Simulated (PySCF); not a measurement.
## NMR shielding calculation, with input and output: CH8F2OSi4

System: CH8F2OSi4, SMILES C[Si@]1(F)[Si@H](F)[Si@@H]1O[SiH3].
Method: GIAO WP04/6-31G* NMR shielding, non-relativistic, gas phase (PySCF 2.14.0).

The geometry comes from this level: GFN2-xTB. Figures and captions count atoms from 1; the log counts them from 0 in places.

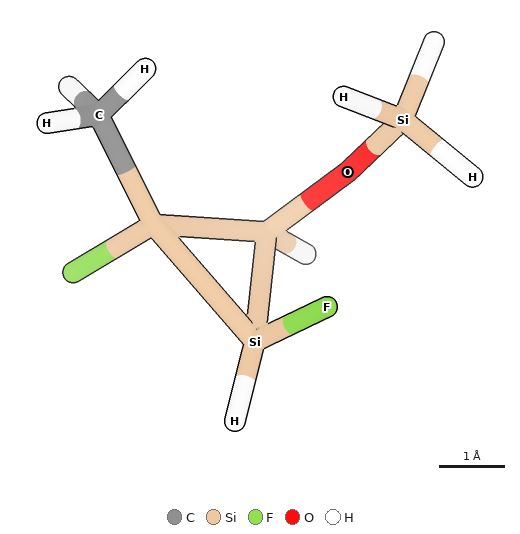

**Figure 1.** The structure (stick view, seen at a tilt).

Input
```
{"job": {"xc": "WP04", "basis": "6-31G*", "kind": "nmr", "pop": false}, "charge": 0, "multiplicity": 1}
C     -2.172151     1.408495     0.462903
Si    -1.519411    -0.306319    -0.129150
F     -2.750492    -0.741736    -1.152093
Si    -0.236164    -2.323662    -0.064263
F      0.819563    -2.106931     1.179324
Si     0.345648    -0.456022    -1.580240
O      1.652093     0.208059    -0.843931
Si     2.472901     0.721604     0.445345
H     -1.409135     1.951799     1.015344
H     -3.039336     1.301508     1.113242
H     -2.475472     2.020822    -0.385250
H     -0.775278    -3.583213     0.495821
H      1.023121    -0.697483    -2.879128
H      3.372793    -0.355117     0.836522
H      3.171965     1.915831    -0.026050
H      1.511755     1.051310     1.500194
```

The first line tells a small driver script what to run in PySCF; the rest is the geometry in Å.

Hardware: 1 CPU thread, shared host.

Command:
```bash
OMP_NUM_THREADS=1 python <driver script> task.json out
```

Output
```
coarse grid: 15800 points
cycle   1  E = -1494.2801007778  dE =  7.947e-01  |g| = 1.596e+00  |ddm| = 3.884e+00
cycle   2  E = -1491.8667915200  dE =  2.413e+00  |g| = 3.647e+00  |ddm| = 4.748e+00
cycle   3  E = -1494.6896801287  dE = -2.823e+00  |g| = 4.693e-01  |ddm| = 3.985e+00
cycle   4  E = -1494.7312302481  dE = -4.155e-02  |g| = 2.943e-01  |ddm| = 9.337e-01
cycle   5  E = -1494.7481015935  dE = -1.687e-02  |g| = 6.937e-02  |ddm| = 3.189e-01
cycle   6  E = -1494.7493083401  dE = -1.207e-03  |g| = 1.523e-02  |ddm| = 8.784e-02
cycle   7  E = -1494.7493620943  dE = -5.375e-05  |g| = 5.109e-03  |ddm| = 1.861e-02
cycle   8  E = -1494.7493686833  dE = -6.589e-06  |g| = 1.236e-03  |ddm| = 7.541e-03
final grid: 136304 points
cycle   9  E = -1494.6348395244  dE = -2.097e-05  |g| = 6.044e-03  |ddm| = 2.662e-02
cycle  10  E = -1494.6348296633  dE =  9.861e-06  |g| = 9.184e-03  |ddm| = 1.305e-02
cycle  11  E = -1494.6348482904  dE = -1.863e-05  |g| = 1.090e-03  |ddm| = 8.094e-03
cycle  12  E = -1494.6348485853  dE = -2.949e-07  |g| = 1.793e-04  |ddm| = 1.436e-03
cycle  13  E = -1494.6348485909  dE = -5.572e-09  |g| = 9.879e-05  |ddm| = 2.887e-04
cycle  14  E = -1494.6348485931  dE = -2.199e-09  |g| = 2.114e-05  |ddm| = 1.368e-04
cycle  15  E = -1494.6348485932  dE = -1.282e-10  |g| = 6.813e-06  |ddm| = 3.985e-05
```

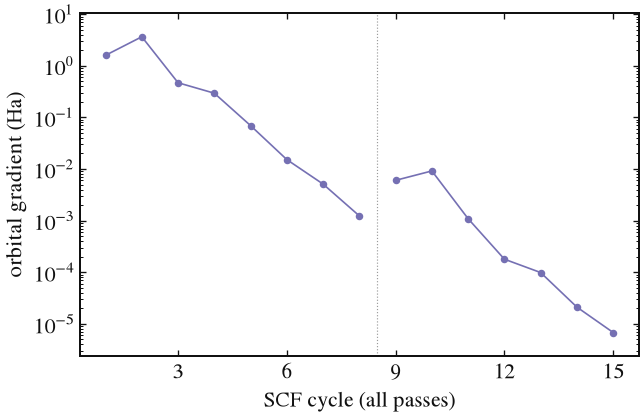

**Figure 2.** Convergence of the self-consistent field: orbital gradient against the SCF cycle. The dotted line marks the change from a coarse to the final integration grid. The first 8 cycles use a coarse grid, the final grid takes over at cycle 9, and the field converges after 15 cycles in all.

```
converged SCF energy = -1494.6348485932

GIAO shielding tensors (ppm)
atom      isotropic    diamagn.    paramagn.     s11        s22        s33       span
  0 C      175.853     252.351     -76.499    163.991    173.844    189.724     25.734
  1 Si     356.692     877.909    -521.216    280.638    385.987    403.452    122.814
  2 F      415.034     467.159     -52.124    338.851    423.794    482.458    143.607
  3 Si     355.880     880.177    -524.297    248.653    394.527    424.459    175.806
  4 F      420.000     475.531     -55.531    359.507    411.071    489.421    129.914
  5 Si     381.752     881.266    -499.514    304.493    386.192    454.571    150.078
  6 O      292.883     397.319    -104.436    219.686    292.843    366.120    146.434
  7 Si     437.079     881.782    -444.703    407.294    416.947    486.996     79.701
  8 H       32.028      32.848      -0.820     28.071     30.688     37.324      9.254
  9 H       31.621      29.077       2.543     28.333     29.123     37.405      9.071
 10 H       31.362      30.178       1.184     28.056     29.447     36.582      8.526
 11 H       25.710      29.645      -3.935     22.225     24.726     30.179      7.954
 12 H       26.142      29.568      -3.426     22.494     24.575     31.357      8.863
 13 H       28.274      30.856      -2.582     24.913     26.925     32.985      8.072
 14 H       28.190      30.468      -2.279     24.826     26.406     33.337      8.512
 15 H       28.302      34.171      -5.869     24.950     28.041     31.915      6.965
```

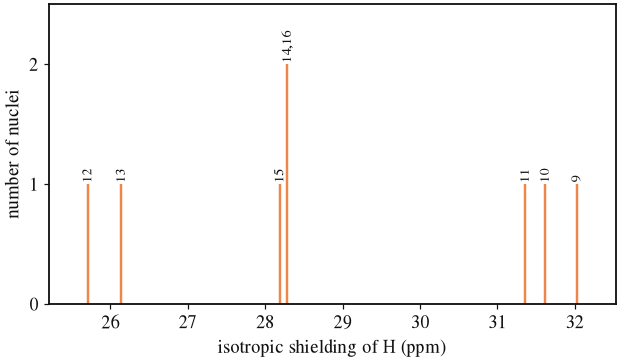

**Figure 3.** Isotropic shieldings of the hydrogen nuclei in this fixed geometry, labelled by atom number; shielding grows to the right, so chemical shift grows to the left. The least shielded is H12 (25.7 ppm), the most shielded H9 (32.0 ppm).

Summary

| quantity | value |
| --- | --- |
| outcome | converged |
| total energy | −1494.634849 hartree |
| HOMO | −7.79 eV |
| LUMO | −3.78 eV |
| dipole moment | 1.26 D |
| isotropic shielding, C | 175.9 ppm |
| isotropic shielding, Si | 355.9 to 437.1 ppm |
| isotropic shielding, F | 415.0 to 420.0 ppm |
| isotropic shielding, O | 292.9 ppm |
| isotropic shielding, H | 25.7 to 32.0 ppm |
| wall time | 70 s |
| peak memory | 0.78 GiB |

Hardware: one thread of Intel Xeon at 2.5 GHz. The machine was shared with other jobs.
